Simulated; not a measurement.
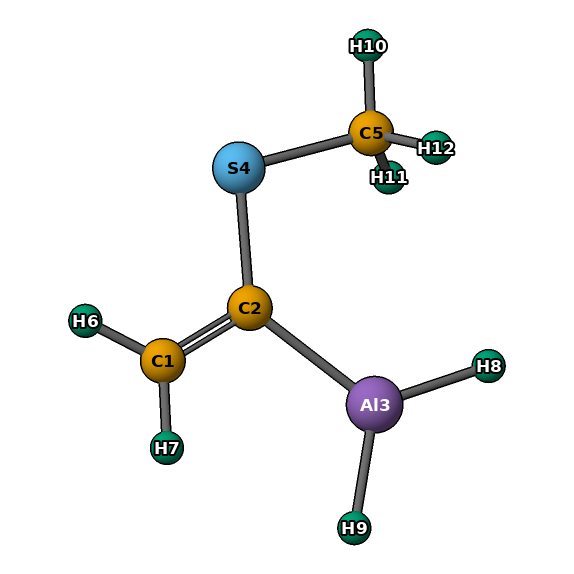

The questions are on Mulliken charges. The geometry was computed by an optimisation with PBE0-D4/def2-TZVP. Method: RKS B3LYP-D4/def2-TZVPP.

Q: Which atom carries the highest charge (most positive or least negative)?

A: Al3 (0.37 e).

Q: And the lowest?

A: C5 (−0.29 e).

List the Mulliken charges.

```csv
atom,value (e)
C1,−0.23
C2,−0.10
Al3,0.37
S4,−0.04
C5,−0.29
H6,0.09
H7,0.12
H8,−0.13
H9,−0.14
H10,0.12
H11,0.12
H12,0.12
```

Mulliken values depend strongly on the basis set and can even reverse the polarity of a bond.

Timing: a run of the B3LYP-D4/def2-TZVPP single point behind this (12 atoms in its input) took 6.5 s of wall time on 4 threads of Arm Neoverse V1. The host was shared with other jobs. The program was a development build.
